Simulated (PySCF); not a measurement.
## Electronic structure of CH₃Al₂F₅ in real space

```xyz
11

F    -2.7839   -2.0556   -0.6930
Al   -1.1830   -1.6752   -0.7132
F    -0.0407   -2.6522   -1.3890
F    -0.6104   -1.0536    0.8757
Al   -0.2981    0.7141    0.4293
F    -1.5486    1.5898    1.0785
C     1.5610    1.1877    0.4049
F    -0.9016    0.0396   -1.1837
H     2.1827    0.3761   -0.0042
H     1.9267    1.4166    1.4183
H     1.7288    2.0843   -0.2132
```

Geometry: PBE0-D3(BJ)/def2-SVP.

Theory: PySCF 2.14.0, PBE0/pcSseg-1, SCF density, gas phase, non-relativistic.

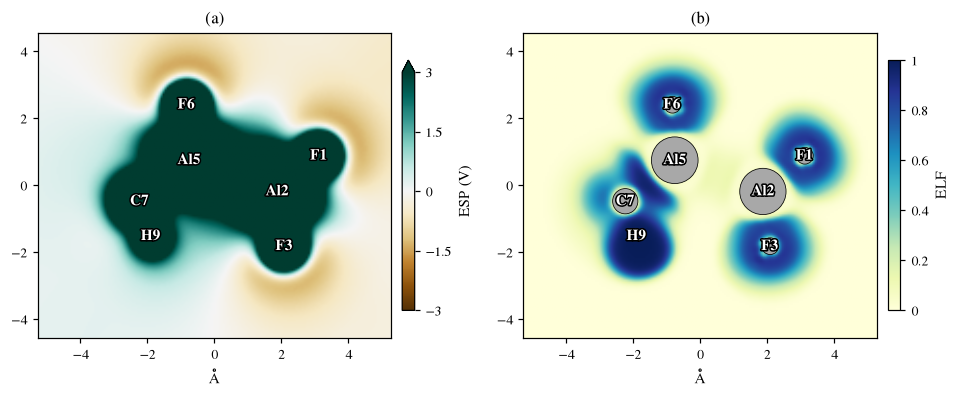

Figure 1. (a) electrostatic potential; (b) electron localisation function on the plane of atoms F6, Al5 and C7. Grey discs cover the atomic cores in the ELF map.

### Read the bonding off the picture.

The plane passes through F, Al, C and H nuclei.
Al–F (1.65 Å): the ELF peaks at about 0.85 in the valence shell of F, 0.6 Å from its nucleus, and is about 0.35 at the midpoint.
C–Al (1.92 Å): the ELF peaks at about 0.95 between the atoms; a shared but strongly polarised pair.
C–H (1.10 Å): the ELF climbs to about 1 towards the hydrogen, as it does in any bond to H: a covalent bond by its length.
The ELF also peaks beside F3, F1 and F6, away from the bonds: lone-pair regions.
In this plane, outside the dense part of the molecule, the potential is most negative (−1.4 V) near F6.

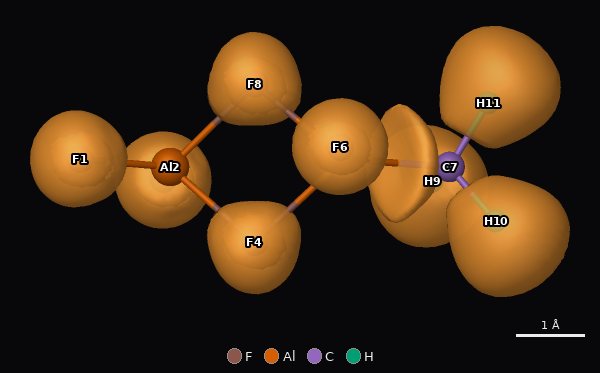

Figure 2. Isosurface of the ELF at 0.8 (orange), seen from one side. Core shells and regions of very low density are left out.

### What do the ELF domains correspond to?

At this value the surface marks out one region between bonded Al–C atoms (shared pairs), three regions around hydrogen nuclei and five regions wrapped around F (the valence shell of each).

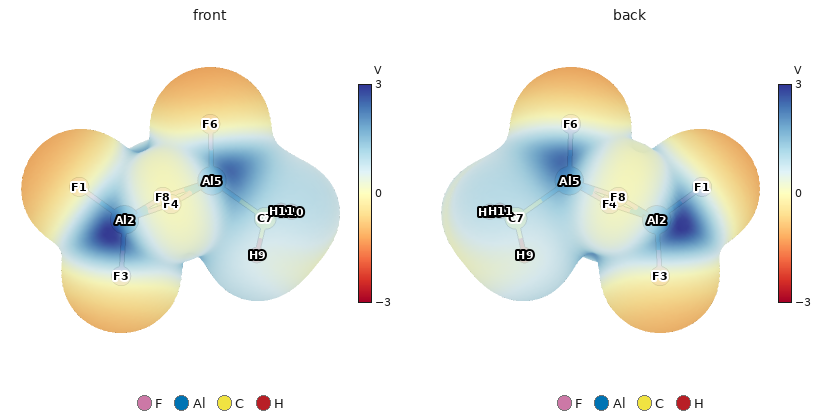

Figure 3. The electrostatic potential painted on the density surface at 0.001 e/bohr³, seen from the front and from behind; red is negative and blue positive.

### Where is the surface potential most negative and most positive?

The most negative region (about −1.1 V, or −25 kcal/mol for a unit charge) lies over F1 and F6, the most positive (about +2.8 V, or +65 kcal/mol for a unit charge) over Al2.

### How polar is the molecule by this calculation?

Its dipole moment is 2.73 D.

Run time: the PBE0/pcSseg-1 NMR shielding run behind this (11 atoms in its input) took 41 s (wall time) on one thread of Intel Xeon Platinum 8259CL, with a peak memory of 0.89 GiB. The host was shared with other jobs, which can slow a run.
